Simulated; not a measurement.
# How the atoms sit in ScBr₃

ScBr₃ (space group P4/mbm, No. 127); a = 7.242 Å and c = 5.307 Å. This is the relaxed structure, by PBE.

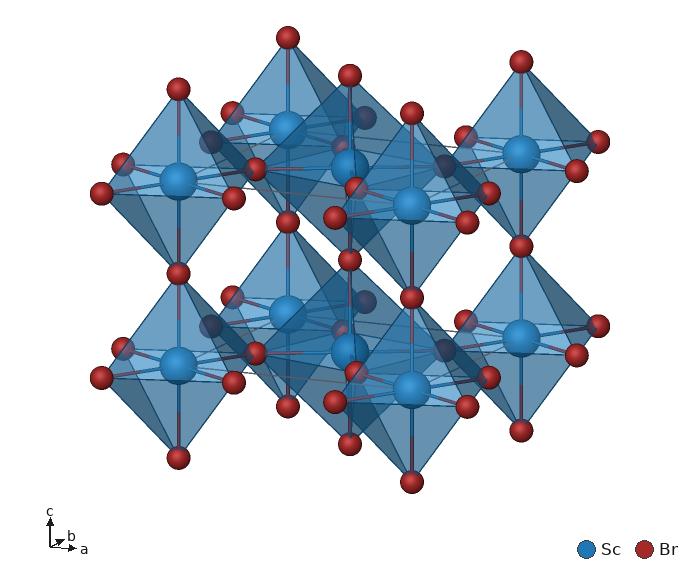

The Sc atoms sit inside the shaded polyhedra. Thin lines mark the conventional cell. Atoms beyond the cell are drawn where they complete the neighbours of those inside.

Around each Sc lie six Br, at the corners of an octahedron, 2.65–2.66 Å away. The ScBr₆ octahedra share corners with one another. Each Br is bound to two Sc. The bonds link all atoms into one three-dimensional net.

With 2 formula units in a cell of 278.3 Å³ the density is 3.40 g/cm³. The structure was constructed for the calculation and doesn't come from an experiment.

Cost of the run (cell relaxation, PBE, ScBr3, 8 atoms, k-mesh 6×4×4, cutoff 420 eV): 29 s of wall time on 4 threads of Arm Neoverse V2, shared host.
